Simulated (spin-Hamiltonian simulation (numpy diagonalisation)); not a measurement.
# Ni²⁺: a simulated EPR spectrum

This powder spectrum is simulated, not measured: a spin Hamiltonian for Ni²⁺ with chosen parameters was diagonalised for many field directions at 9.5 GHz.

| parameter | value |
| --- | --- |
| electron spin S | 1 |
| g along x, y, z | 2.2358, 2.2358, 2.2358 |
| D, E (MHz) | −1710, 0 |
| A(⁶¹Ni) along x, y, z (MHz) | 25.5, 25.5, 25.5 |
| isotopes | enriched in ⁶¹Ni |
| neighbouring atoms | 4 × P, 43.5 MHz (isotropic) and a dipolar part of 3.20 MHz to ³¹P |
| microwave frequency (GHz) | 9.5 |
| line width, peak to peak (mT) | 3 |

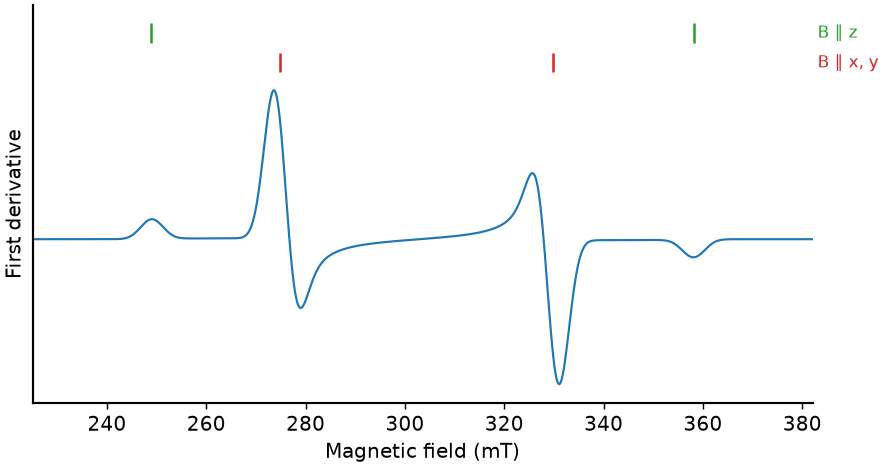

The marks above the curve show where single crystallites absorb with the field along the named axis, hyperfine splitting left out.

**How does the size of D show in the marks for a field along z?** The two marks are 109.3 mT apart. Their step is 2|D|/(g μ_B), so |D| = 1710 MHz.
